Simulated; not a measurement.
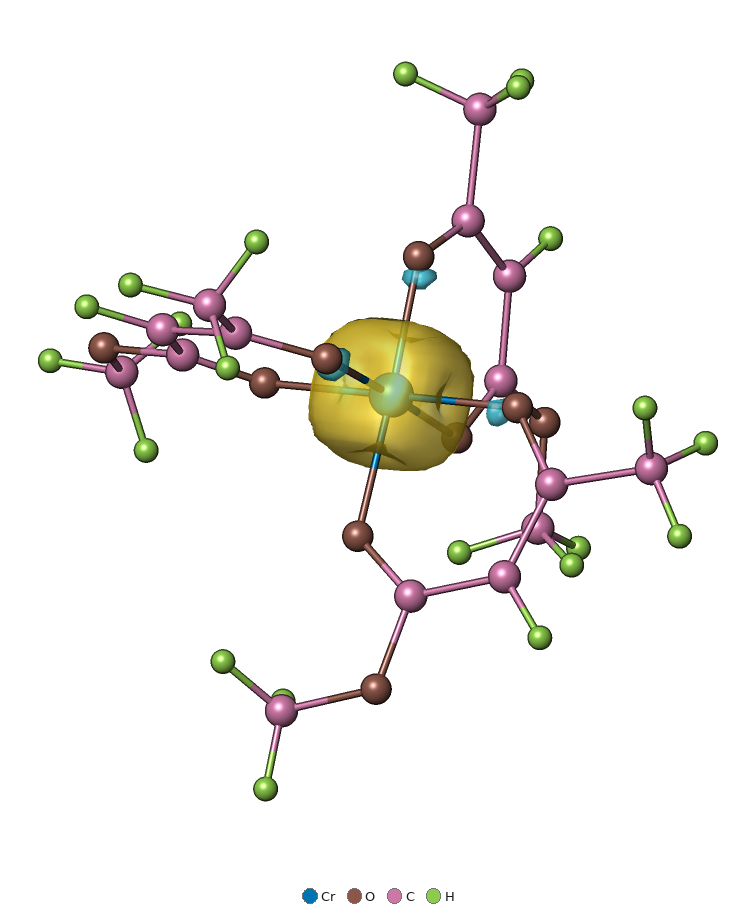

Figure. C15H21CrO9 (quartet). Isosurfaces of the spin density at +0.08 (yellow) and −0.08 e/Å³ (cyan), seen at an oblique angle.

Geometry: PBE-D4/def2-SVP.

The calculation used UKS PBE0-D4/def2-TZVP.

```xyz
46

Cr   -0.1934   -0.1976    0.1988
O    -0.2488   -0.1306    2.1342
C     0.7499   -0.1362    2.9505
C     0.3642   -0.1297    4.4110
C     2.1018   -0.1501    2.5831
C     2.5272   -0.1580    1.2284
O     3.8660   -0.1668    1.0513
C     4.3266   -0.1837   -0.3015
O     1.7938   -0.1555    0.1951
H    -0.2748    0.7531    4.6187
H    -0.2526   -1.0258    4.6291
H     1.2411   -0.1161    5.0839
H     2.8810   -0.1560    3.3546
H     5.4300   -0.2098   -0.2448
H     3.9926    0.7208   -0.8505
H     3.9480   -1.0744   -0.8436
O    -2.1288   -0.2514    0.1274
C    -2.9441    0.7482    0.1279
C    -4.4050    0.3640    0.1180
C    -2.5754    2.0998    0.1403
C    -1.2203    2.5240    0.1542
O    -1.0419    3.8626    0.1610
C     0.3113    4.3217    0.1832
O    -0.1877    1.7896    0.1588
H    -4.6092   -0.2835   -0.7592
H    -4.6280   -0.2436    1.0193
H    -5.0768    1.2415    0.0929
H    -3.3461    2.8798    0.1411
H     0.2560    5.4255    0.1909
H     0.8688    3.9718   -0.7099
H     0.8441    3.9574    1.0856
O    -0.1246   -2.1330    0.2495
C    -0.1378   -2.9468   -0.7512
C    -0.1320   -4.4084   -0.3693
C    -0.1581   -2.5761   -2.1021
C    -0.1619   -1.2203   -2.5243
O    -0.1755   -1.0398   -3.8626
C    -0.1884    0.3142   -4.3196
O    -0.1513   -0.1888   -1.7883
H     0.7583   -4.6212    0.2575
H    -1.0207   -4.6245    0.2587
H    -0.1320   -5.0790   -1.2480
H    -0.1705   -3.3456   -2.8832
H    -0.2147    0.2606   -5.4231
H     0.7175    0.8598   -3.9839
H    -1.0777    0.8578   -3.9396
```

Which atoms carry the spin?

Answer. The unpaired spin (3 electrons) lies mostly on Cr1 (about 2.8), in electrons by Hirshfeld's partition.

Time and hardware: the PBE0-D4/def2-TZVP single point behind this (46 atoms in its input) took 20 s on one NVIDIA H100 GPU, with 2 threads of AMD EPYC 7R13. Launch command: `dft run in.yaml --threads 2 --pin off --events-out ev --progress --plain --max-ram 32768MiB --backend cuda --devices 0, --max-vram 18GiB`. The host and GPU were shared, and the program was a development build.
